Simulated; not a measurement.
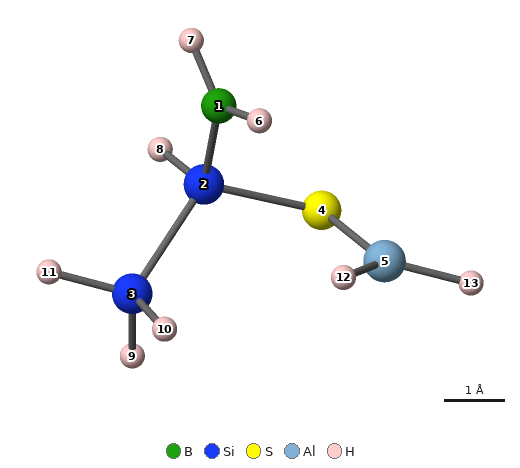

*The input geometry (ball-and-stick view, seen on its broad side; atoms are numbered from 1 in the order of the input). Sticks mark near contacts.*

Phonon calculation, with input and output: AlBSi2H8S

The run: phonon calculation of AlBSi2H8S. Method and program: RKS revPBE/STO-3G.

It belongs to a series of runs on one base structure; here: vibrations at the highest image of the band. Figures and captions count atoms from 1; the log counts them from 0 in places.

The input:
```yaml
crystal:
  periodic: [false, false, false]
  atoms:
    - { symbol: B, position_ang: [-0.570878, -1.024648, 1.695599] }
    - { symbol: Si, position_ang: [-0.170943, -1.068764, -0.221487] }
    - { symbol: Si, position_ang: [1.926535, -0.306695, -0.696246] }
    - { symbol: S, position_ang: [-1.775529, -0.019225, -1.216884] }
    - { symbol: Al, position_ang: [-1.660977, 1.951278, -0.463714] }
    - { symbol: H, position_ang: [-0.684908, 0.005758, 2.267506] }
    - { symbol: H, position_ang: [-0.773701, -2.005294, 2.32611] }
    - { symbol: H, position_ang: [-0.246705, -2.43312, -0.743893] }
    - { symbol: H, position_ang: [2.120695, -0.168695, -2.135959] }
    - { symbol: H, position_ang: [2.188116, 0.99477, -0.092562] }
    - { symbol: H, position_ang: [2.934629, -1.237063, -0.199591] }
    - { symbol: H, position_ang: [-0.549439, 2.372055, 0.474711] }
    - { symbol: H, position_ang: [-2.716595, 2.904942, -0.978791] }
basis:
  gaussian: { orbitals: STO-3G }
hamiltonian:
  xc: revpbe
phonons: {}
```

Hardware: 1 thread of Arm Neoverse V1, 24 GiB of memory available, shared host.

Launched with:
```bash
dft run input.yaml --threads 1 --pin off --max-ram 2048MiB --backend cpu --events-out ev --progress --plain --runs-dir out
```

Output:
```
Engine: dft, aarch64-unknown-linux-gnu
Functional definition: revPBE
  parameter kappa = 1.245
  parameter beta = 0.06672455060314922
  exchange = pbe_x(kappa = kappa, mu = beta*pi^2/3)
  correlation = pbe_c(beta = beta)
632 factors; integrals over basis functions are off by at most 1.4e-5 eV
mean field evaluation 1: about -33593.7584 eV, gradient 3.1e1 eV
mean field evaluation 2: about -33589.9342 eV, gradient 4.4e1 eV
mean field evaluation 4: about -33597.2242 eV, gradient 1.7e0 eV
mean field evaluation 8: about -33597.1597 eV, gradient 1.1e-2 eV
mean field -33597.15972362 eV, -1234.6728468704 hartree, gradient 2.2e-5 eV, S^2 0.000000; 0 other end points of the search recorded, 0 dependent functions left out
the calculation of the forces begins
reference -33597.15975622 eV, -1234.6728480682 hartree; 35, 35 occupied and 14, 14 virtual orbitals, 632 factors
these checks for a lower state are left out or cut short: stability, starts, cluster_reference, orbital_swaps, neighbouring_geometries, increment
632 factors; integrals over basis functions are off by at most 1.4e-5 eV
mean field evaluation 16: about -33597.1597 eV, gradient 4.2e-2 eV
mean field -33597.15968583 eV, -1234.6728454814 hartree, gradient 2.5e-6 eV, S^2 0.000000; 0 other end points of the search recorded, 0 dependent functions left out
[... from here on the field's lines of each further geometry are left out, up to the last ...]
the calculation of the forces begins
reference -33597.15978607 eV, -1234.6728491654 hartree; 35, 35 occupied and 14, 14 virtual orbitals, 632 factors
these checks for a lower state are left out or cut short: stability, starts, cluster_reference, orbital_swaps, neighbouring_geometries, increment
632 factors; integrals over basis functions are off by at most 1.4e-5 eV
mean field -33597.15967199 eV, -1234.6728449727 hartree, gradient 2.9e-6 eV, S^2 0.000000; 0 other end points of the search recorded, 0 dependent functions left out
the calculation of the forces begins
reference -33597.15970458 eV, -1234.6728461706 hartree; 35, 35 occupied and 14, 14 virtual orbitals, 632 factors
WARN: phonons: modes at or below zero, which the zero-point energy, F, S and C_V leave out: 1, the lowest at -114.33 cm⁻¹. A minimum has none, and a first-order saddle one
Total energy: -33597.15975622 eV, -1234.6728480682 hartree
Atom 0 at    -0.570878    -1.024648     1.695599 Å, force     0.000639     0.001353    -0.005902 eV/Å
Atom 1 at    -0.170943    -1.068764    -0.221487 Å, force     0.010564    -0.002685     0.009415 eV/Å
Atom 2 at     1.926535    -0.306695    -0.696246 Å, force    -0.003223     0.011066    -0.004219 eV/Å
Atom 3 at    -1.775529    -0.019225    -1.216884 Å, force    -0.012853    -0.009974     0.010539 eV/Å
Atom 4 at    -1.660977     1.951278    -0.463714 Å, force     0.038249     0.013682    -0.038860 eV/Å
Atom 5 at    -0.684908     0.005758     2.267506 Å, force    -0.001012    -0.000148     0.000749 eV/Å
Atom 6 at    -0.773701    -2.005294     2.326110 Å, force    -0.004761    -0.003331    -0.000505 eV/Å
Atom 7 at    -0.246705    -2.433120    -0.743893 Å, force    -0.006837     0.000933    -0.001888 eV/Å
Atom 8 at     2.120695    -0.168695    -2.135959 Å, force     0.003100    -0.002239    -0.000701 eV/Å
Atom 9 at     2.188116     0.994770    -0.092562 Å, force     0.000112     0.001417    -0.002327 eV/Å
Atom 10 at     2.934629    -1.237063    -0.199591 Å, force    -0.001867    -0.000506     0.003449 eV/Å
Atom 11 at    -0.549439     2.372055     0.474711 Å, force    -0.010022    -0.003777     0.013958 eV/Å
Atom 12 at    -2.716595     2.904942    -0.978791 Å, force    -0.012088    -0.005791     0.016291 eV/Å
Dipole moment:     0.086023     0.093970     0.001733 e Å
Vibrations: -114.33 29.75 69.23 117.23 140.18 186.56 240.96 251.75 455.79 547.82 573.81 590.76 599.58 623.40 636.13 713.60 772.13 872.70 902.55 928.37 965.93 1018.50 1091.72 1096.77 1359.41 2401.63 2456.40 2563.76 2564.23 2618.87 2623.95 2883.80 3019.66 cm⁻¹, zero-point energy 2.226567 eV
```

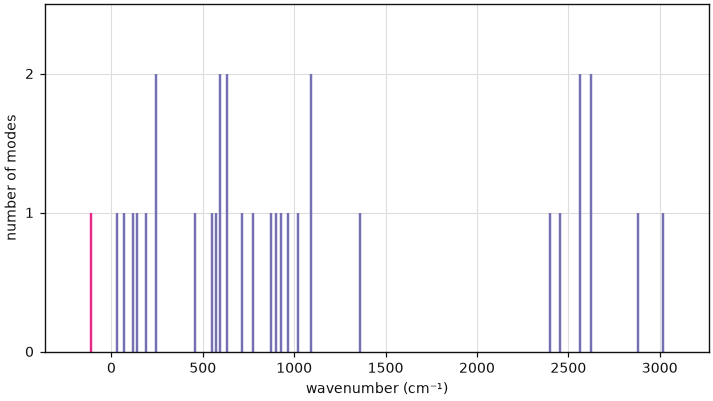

*Harmonic vibrational wavenumbers from the force constants; neighbouring modes closer than 14 cm⁻¹ are counted in one stick, and imaginary ones are drawn at negative wavenumbers.*

33 modes from 114i to 3020 cm⁻¹, 1 imaginary beyond 8i (114i cm⁻¹): a first-order saddle point, if the geometry is stationary.

Summary:

| quantity | value |
| --- | --- |
| outcome | converged |
| total energy | −33597.1598 eV |
| mean-field energy | −33597.1598 eV |
| largest force (length of the vector) | 0.056 eV/Å |
| wall time | 3 min |
| peak memory | 0.1 GiB |
